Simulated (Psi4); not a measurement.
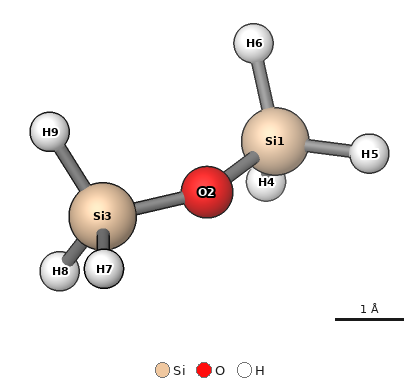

The input geometry (ball-and-stick view, seen at a tilt; atoms are numbered from 1 in the order of the input).

## Si2H6O: single-point calculation

Si2H6O, SMILES [SiH3]O[SiH3], computed with CCSD/6-31G*, RHF (Psi4 1.11).

The geometry comes from this level: PBE0-D4/def2-TZVP.

**Input (calc.py)**
```python
import psi4

psi4.set_memory(1600000000)
psi4.set_num_threads(1)
psi4.core.set_output_file('output.dat', False)

m = psi4.geometry("""
0 1
Si    -0.710290     1.052660    -0.919520
O      0.425550     0.090990    -0.245380
Si     0.775570    -1.038810     0.881750
H     -1.787270     0.226580    -1.525660
H     -0.060640     1.872420    -1.970220
H     -1.306170     1.942760     0.111330
H      2.224270    -1.343130     0.800010
H     -0.009310    -2.275600     0.628780
H      0.448290    -0.527870     2.238910
units angstrom
symmetry c1
""")

options = {'basis': '6-31G*', 'reference': 'rhf', 'puream': True, 'scf_type': 'pk', 'num_frozen_docc': 11, 'd_convergence': 1e-08, 'e_convergence': 1e-08}
psi4.set_options(options)

e_tot = psi4.energy('ccsd')
print('E =', round(e_tot, 9))
```

Hardware: 1 thread of Intel Xeon (Sapphire Rapids), 16 GiB of memory available, shared host.

Command:
```bash
python calc.py
```

**Output**
```
=> Loading Basis Set <=

    Name: 6-31G*
    Role: ORBITAL
    Keyword: BASIS

         ---------------------------------------------------------
                                   SCF
                              RHF Reference
                        1 Threads,   1525 MiB Core
         ---------------------------------------------------------

  ==> Geometry <==

    Molecular point group: c1
    Full point group: C1

    Geometry (in Angstrom), charge = 0, multiplicity = 1:

       Center              X                  Y                   Z               Mass
    ------------   -----------------  -----------------  -----------------  -----------------
         SI          -0.814632893955     1.030387016501    -0.859309579041    27.976926534650
         O            0.321207106045     0.068717016501    -0.185169579041    15.994914619570
         SI           0.671227106045    -1.061082983499     0.941960420959    27.976926534650
         H           -1.891612893955     0.204307016501    -1.465449579041     1.007825032230
         H           -0.164982893955     1.850147016501    -1.910009579041     1.007825032230
         H           -1.410512893955     1.920487016501     0.171540420959     1.007825032230
         H            2.119927106045    -1.365402983499     0.860220420959     1.007825032230
         H           -0.113652893955    -2.297872983499     0.688990420959     1.007825032230
         H            0.343947106045    -0.550142983499     2.299120420959     1.007825032230

  Running in c1 symmetry.

  Rotational constants: A =      1.17031  B =      0.09971  C =      0.09820 [cm^-1]
  Rotational constants: A =  35084.94302  B =   2989.26809  C =   2943.99546 [MHz]
  Nuclear repulsion =  159.419028914662164

  Charge       = 0
  Multiplicity = 1
  Electrons    = 42
  Nalpha       = 21
  Nbeta        = 21

  ==> Algorithm <==

  SCF Algorithm Type is PK.
  DIIS enabled.
  MOM disabled.
  Fractional occupation disabled.
  Guess Type is SAD.
  Energy threshold   = 1.00e-08
  Density threshold  = 1.00e-08
  Integral threshold = 1.00e-12

  ==> Primary Basis <==

  Basis Set: 6-31G*
    Blend: 6-31G*
    Number of shells: 34
    Number of basis functions: 62
    Number of Cartesian functions: 65
    Spherical Harmonics?: true
    Max angular momentum: 2

  ==> Integral Setup <==

  Using in-core PK algorithm.
   Calculation information:
      Number of atoms:                   9
      Number of AO shells:              34
      Number of primitives:             93
      Number of atomic orbitals:        65
      Number of basis functions:        62

      Integral cutoff                 1.00e-12
      Number of threads:                 1

  Performing in-core PK
  Using 3816162 doubles for integral storage.
  We computed 161634 shell quartets total.
  Whereas there are 177310 unique shell quartets.

  ==> DiskJK: Disk-Based J/K Matrices <==

    J tasked:                  Yes
    K tasked:                  Yes
    wK tasked:                  No
    Memory [MiB]:             1144
    Schwarz Cutoff:          1E-12

  Minimum eigenvalue in the overlap matrix is 1.5449370145E-02.
  Reciprocal condition number of the overlap matrix is 3.7054272561E-03.
    Using symmetric orthogonalization.

  ==> Pre-Iterations <==

  SCF Guess: Superposition of Atomic Densities via on-the-fly atomic UHF (no occupation information).

   -------------------------
    Irrep   Nso     Nmo
   -------------------------
     A         62      62
   -------------------------
    Total      62      62
   -------------------------

  ==> Iterations <==

                        Total Energy        Delta E     RMS |[F,P]|

   @RHF iter SAD:  -655.32251545864347   -6.55323e+02   0.00000e+00
   @RHF iter   1:  -656.16483060582516   -8.42315e-01   6.81593e-03 ADIIS/DIIS
   @RHF iter   2:  -656.22326954020764   -5.84389e-02   4.61450e-03 ADIIS/DIIS
   @RHF iter   3:  -656.25428330751708   -3.10138e-02   5.35818e-04 ADIIS/DIIS
   @RHF iter   4:  -656.25538021898740   -1.09691e-03   4.87807e-05 DIIS
   @RHF iter   5:  -656.25539437444468   -1.41555e-05   9.39574e-06 DIIS
   @RHF iter   6:  -656.25539480918553   -4.34741e-07   2.02437e-06 DIIS
   @RHF iter   7:  -656.25539482928036   -2.00948e-08   3.48685e-07 DIIS
   @RHF iter   8:  -656.25539482994236   -6.61998e-10   5.99520e-08 DIIS
   @RHF iter   9:  -656.25539482996442   -2.20552e-11   1.14192e-08 DIIS
   @RHF iter  10:  -656.25539482996453   -1.13687e-13   3.29419e-09 DIIS
  Energy and wave function converged.

  ==> Post-Iterations <==

    Orbital Energies [Eh]
    ---------------------

    Doubly Occupied:

       1A    -68.791736     2A    -68.791730     3A    -20.558673
       4A     -6.148925     5A     -6.148917     6A     -4.255708
       7A     -4.255699     8A     -4.254412     9A     -4.254400
      10A     -4.254394    11A     -4.254385    12A     -1.337207
      13A     -0.791641    14A     -0.682229    15A     -0.593429
      16A     -0.584134    17A     -0.583644    18A     -0.484907
      19A     -0.484576    20A     -0.450571    21A     -0.447330

    Virtual:

      22A      0.127002    23A      0.169690    24A      0.185747
      25A      0.199192    26A      0.210835    27A      0.231464
      28A      0.279753    29A      0.305040    30A      0.310808
      31A      0.385606    32A      0.394428    33A      0.395442
      34A      0.399590    35A      0.425060    36A      0.518314
      37A      0.617882    38A      0.766349    39A      0.796378
      40A      0.820581    41A      0.830414    42A      0.874904
      43A      0.887823    44A      0.898226    45A      0.899485
      46A      1.067821    47A      1.159511    48A      1.339057
      49A      1.388057    50A      1.393846    51A      1.433817
      52A      1.440423    53A      1.449590    54A      1.455803
      55A      1.472273    56A      1.760776    57A      1.776096
      58A      2.120951    59A      2.128019    60A      2.308432
      61A      2.721912    62A      3.057981

    Final Occupation by Irrep:
              A
    DOCC [    21 ]
    NA   [    21 ]
    NB   [    21 ]

  @RHF Final Energy:  -656.25539482996453

   => Energetics <=

    Nuclear Repulsion Energy =            159.4190289146621637
    One-Electron Energy =               -1226.5315565974524361
    Two-Electron Energy =                 410.8571328528256572
    Total Energy =                       -656.2553948299645299

Computation Completed

Properties will be evaluated at   0.000000,   0.000000,   0.000000 [a0]

Properties computed using the SCF density matrix

 Multipole Moments:

 ------------------------------------------------------------------------------------
     Multipole            Electronic (a.u.)      Nuclear  (a.u.)        Total (a.u.)
 ------------------------------------------------------------------------------------

 L = 1.  Multiply by 2.5417464519 to convert [e a0] to [Debye]
 Dipole X            :          0.8882547           -1.0486308           -0.1603761
 Dipole Y            :          0.1898688           -0.2239048           -0.0340360
 Dipole Z            :         -0.5122909            0.6050292            0.0927384
 Magnitude           :                                                    0.1883596

 ------------------------------------------------------------------------------------

	total time  =          2 seconds =       0.03 minutes
 MINTS: Wrapper to libmints.

   Calculation information:
      Number of threads:                 1
      Number of atoms:                   9
      Number of AO shells:              34
      Number of SO shells:              34
      Number of primitives:             93
      Number of atomic orbitals:        65
      Number of basis functions:        62

      Number of irreps:                  1
      Integral cutoff                 1.00e-12
      Number of functions per irrep: [  62 ]

 OEINTS: Overlap, kinetic, potential, dipole, and quadrupole integrals
         stored in file 35.

      Computing two-electron integrals...done
      Computed 1796611 non-zero two-electron integrals.
        Stored in file 33.

	Wfn Parameters:
	--------------------
	Wavefunction         = CCSD
	Number of irreps     = 1
	Number of MOs        = 62
	Number of active MOs = 51
	AO-Basis             = NONE
	Semicanonical        = false
	Reference            = RHF
	Print Level          = 1

	IRREP	# MOs	# FZDC	# DOCC	# SOCC	# VIRT	# FZVR
	-----	-----	------	------	------	------	------
	 A	   62	    11	    10	    0	    41	    0
	Transforming integrals...
	IWL integrals will be deleted.
	(OO|OO)...
	Presorting SO-basis two-electron integrals.
	Sorting File: SO Ints (nn|nn) nbuckets = 1
	Constructing frozen core operators
	Starting first half-transformation.
	Sorting half-transformed integrals.
	First half integral transformation complete.
	Starting second half-transformation.
	Two-electron integral transformation complete.
	(OO|OV)...
	Starting second half-transformation.
	Two-electron integral transformation complete.
	(OO|VV)...
	Starting second half-transformation.
	Two-electron integral transformation complete.
	(OV|OO)...
	Starting first half-transformation.
	Sorting half-transformed integrals.
	First half integral transformation complete.
	Starting second half-transformation.
	Two-electron integral transformation complete.
	(OV|OV)...
	Starting second half-transformation.
	Two-electron integral transformation complete.
	(OV|VV)...
	Starting second half-transformation.
	Two-electron integral transformation complete.
	(VV|OO)...
	Starting first half-transformation.
	Sorting half-transformed integrals.
	First half integral transformation complete.
	Starting second half-transformation.
	Two-electron integral transformation complete.
	(VV|OV)...
	Starting second half-transformation.
	Two-electron integral transformation complete.
	(VV|VV)...
	Starting second half-transformation.
	Two-electron integral transformation complete.
	Frozen core energy     =   -748.89034055622926

	Size of irrep 0 of <ab|cd> integrals:      2.826 (MW) /     22.606 (MB)
	Total:                                     2.826 (MW) /     22.606 (MB)

	Size of irrep 0 of <ia|bc> integrals:      0.689 (MW) /      5.514 (MB)
	Total:                                     0.689 (MW) /      5.514 (MB)

	Size of irrep 0 of tijab amplitudes:       0.168 (MW) /      1.345 (MB)
	Total:                                     0.168 (MW) /      1.345 (MB)

	Nuclear Rep. energy          =    159.41902891466216
	SCF energy                   =   -656.25539482996453
	One-electron energy          =   -120.68882950303080
	Two-electron energy          =     53.90474631463200
	Reference energy             =   -656.25539482996589

	total time  =          1 seconds =       0.02 minutes
            **************************
            *                        *
            *        CCENERGY        *
            *                        *
            **************************

    Nuclear Rep. energy (wfn)     =  159.419028914662164
    SCF energy          (wfn)     = -656.255394829964530
    Reference energy    (file100) = -656.255394829965894

    Input parameters:
    -----------------
    Wave function   =     CCSD
    Reference wfn   =     RHF
    Brueckner       =     No
    Memory (Mbytes) =     1600.0
    Maxiter         =     50
    R_Convergence   =     1.0e-07
    E_Convergence   =     1.0e-08
    Restart         =     Yes
    DIIS            =     Yes
    AO Basis        =     NONE
    ABCD            =     NEW
    Cache Level     =     2
    Cache Type      =     LOW
    Print Level     =     1
    Num. of threads =     1
    # Amps to Print =     10
    Print MP2 Amps? =     No
    Analyze T2 Amps =     No
    Print Pair Ener =     No
    Local CC        =     No
    SCS-MP2         =     False
    SCSN-MP2        =     False
    SCS-CCSD        =     False

MP2 correlation energy -0.3300971087994584
                Solving CC Amplitude Equations
                ------------------------------
  Iter             Energy              RMS        T1Diag      D1Diag    New D1Diag    D2Diag
  ----     ---------------------    ---------   ----------  ----------  ----------   --------
     0        -0.330097108799458    0.000e+00    0.000000    0.000000    0.000000    0.111699
     1        -0.352120963287091    7.022e-02    0.008653    0.020404    0.020404    0.115947
     2        -0.365603721904158    2.454e-02    0.009984    0.021233    0.021233    0.123894
     3        -0.368074193320747    9.363e-03    0.011640    0.025289    0.025289    0.126226
     4        -0.368014899539999    1.952e-03    0.011959    0.025915    0.025915    0.126600
     5        -0.368052045903186    4.717e-04    0.012033    0.026111    0.026111    0.126667
     6        -0.368052730703393    1.394e-04    0.012055    0.026172    0.026172    0.126674
     7        -0.368049727221196    3.549e-05    0.012058    0.026182    0.026182    0.126673
     8        -0.368049482971314    1.146e-05    0.012058    0.026185    0.026185    0.126673
     9        -0.368049635542278    4.696e-06    0.012058    0.026186    0.026186    0.126674
    10        -0.368049557634847    1.731e-06    0.012058    0.026186    0.026186    0.126674
    11        -0.368049604057395    5.348e-07    0.012058    0.026186    0.026186    0.126674
    12        -0.368049595159633    1.317e-07    0.012058    0.026186    0.026186    0.126674
    13        -0.368049599786902    4.417e-08    0.012058    0.026186    0.026186    0.126674

    Iterations converged.

    Largest TIA Amplitudes:
              5   2         0.0220615391
              4   4         0.0216127637
              7   3         0.0150684323
              3   1        -0.0135399806
              6   5        -0.0126995430
              4  12        -0.0117092857
              2   7         0.0104593711
              5  10         0.0096805826
              1   8         0.0096076173
              2   6         0.0089469951

    Largest TIjAb Amplitudes:
      6   6   8   8        -0.0177664320
      9   9   7   7        -0.0157466222
      7   7   3   3        -0.0155552072
      2   2   8   8        -0.0153038864
      8   8   2   2        -0.0152170564
      8   8   8   8        -0.0150708288
      7   7   7   7        -0.0149467987
      9   9   4   4        -0.0144796646
      7   7   8   8        -0.0142943926
      4   4  27  27        -0.0141117040

    SCF energy       (wfn)                    = -656.255394829964530
    Reference energy (file100)                = -656.255394829965894

    Opposite-spin MP2 correlation energy      =   -0.257637399871775
    Same-spin MP2 correlation energy          =   -0.072459708927683
    Singles MP2 correlation energy            =   -0.000000000000000
    MP2 correlation energy                    =   -0.330097108799458
      * MP2 total energy                      = -656.585491938765358

    Opposite-spin CCSD correlation energy     =   -0.300981331676428
    Same-spin CCSD correlation energy         =   -0.067068268110474
    Singles CCSD correlation energy           =    0.000000000000000
    CCSD correlation energy                   =   -0.368049599786902
      * CCSD total energy                     = -656.623444429752794
```

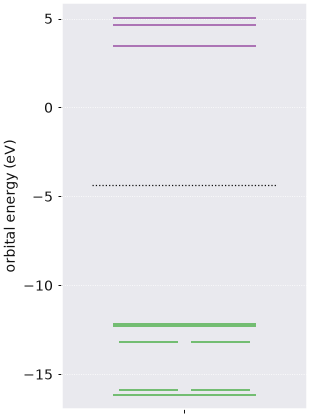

Orbital energies near the frontier (SCF reference); the dotted line parts filled from empty levels, and levels within 0.02 eV of each other stand side by side. Highest filled −12.17 eV, lowest empty 3.46 eV, 15.63 eV apart.

**Key numbers**

| quantity | value |
| --- | --- |
| outcome | converged |
| total energy | −656.623444 hartree |
| SCF energy | −656.255395 hartree |
| MP2 energy | −656.585492 hartree |
| CCSD energy | −656.623444 hartree |
| correlation energy | −0.368050 hartree |
| basis functions | 62 |
| T1 diagnostic | 0.012 |
| HOMO of the SCF reference | −12.17 eV |
| LUMO of the SCF reference | 3.46 eV |
| wall time | 6.3 s |
| peak memory | 0.26 GiB |
